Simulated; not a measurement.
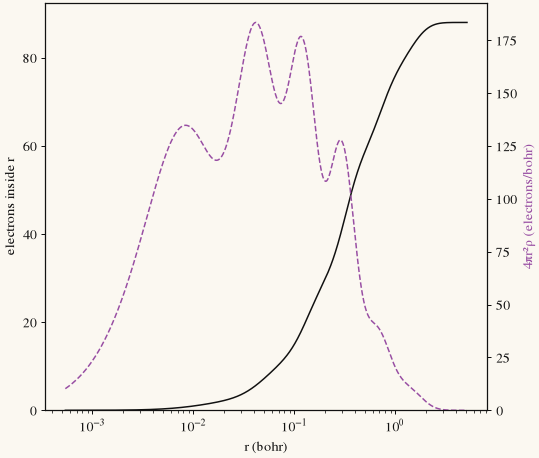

Np⁵⁺ (Z = 93, 88 electrons) in the configuration [Rn] 5f2. Method: scalar-relativistic Kohn-Sham, PBEsol, spin-unpolarised, spherical densities, finite nucleus; computed with the in-house radial solver.

The plot shows the number of electrons inside radius r (solid) and the radial density 4πr²ρ (dashed).

> Describe it and give its main numbers.

The count levels off at 88 electrons. Half of them lie within 0.320 bohr, 90 % within 1.20 bohr and 99 % within 2.25 bohr. The radial density has minima at 0.0170, 0.0736 and 0.205 bohr, where the count stands at 1.8, 10.8 and 30.1; these part the shells that the density resolves.

Timing: the run behind this took 0.24 s of wall time on one thread (processor not recorded).
